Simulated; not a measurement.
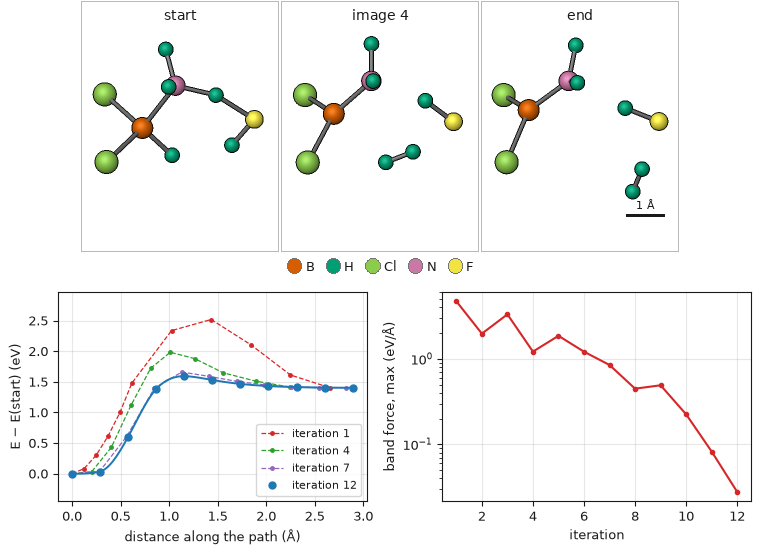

NEB run on BNH₅Cl₂F. Images are numbered from 0 (start) to 10 (end). The plot follows the band through its iterations. The picture is a ball-and-stick view, seen from a free direction.

Computed with UKS PBE-D4/STO-3G. Set-up: 9 movable images; climbing image; force threshold 0.05 eV/Å; iteration limit 55; starting path through a guess of the saddle point.

Q: Judge this run.

A: The result is final at these settings. The band converged in 12 iterations. The largest component of the band force went from 4.7 to 0.028 eV/Å. The climbing image converged on the top of the path. Its vibrational analysis gives one imaginary mode (492i cm⁻¹), as a transition state must have. The first iteration put the highest image at 2.52 eV. The energy climbs by 1.59 eV to image 4 and then falls by 0.19 eV, so the end point sits at +1.40 eV.

Limits of the set-up: STO-3G is a minimal basis, so the numbers are rough.

Wall-clock times: PBE-D4/STO-3G vibrational analysis, 99 s; PBE-D4/STO-3G path search (10 atoms), 5.3 min. They ran on one thread of Intel Xeon at 2.7 GHz. Each time covers all that its run computed. The hosts were shared, and the program was a development build.
